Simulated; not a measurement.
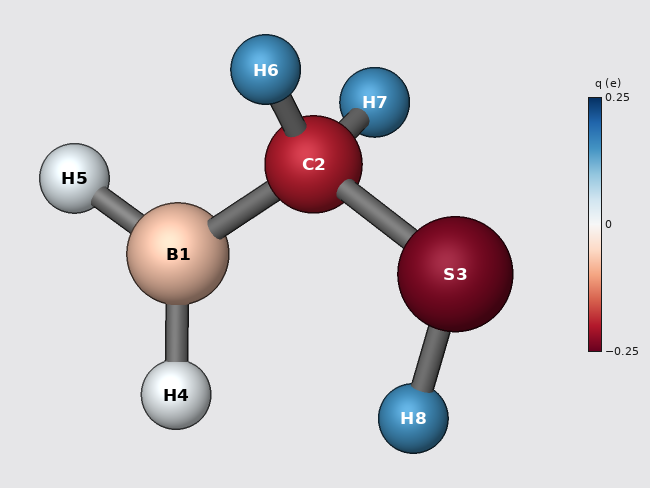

Atoms are coloured by their Mulliken charges. The computed structure is the end point of a PBE0-D4/def2-TZVP optimisation. No frequency run is at hand to confirm it as a minimum. Properties computed with RKS PBE0-D4/def2-TZVP.

List the Mulliken charges.

| atom | value (e) |
| --- | --- |
| B1 | −0.07 |
| C2 | −0.20 |
| S3 | −0.23 |
| H4 | 0.02 |
| H5 | 0.02 |
| H6 | 0.15 |
| H7 | 0.15 |
| H8 | 0.15 |

Mulliken values depend strongly on the basis set and can even reverse the polarity of a bond.

Time and hardware: the PBE0-D4/def2-TZVP run behind this (8 atoms in its input) took 45 s of wall time on 2 threads of Intel Xeon Platinum 8259CL. The host was shared with other jobs. The program was a development build.
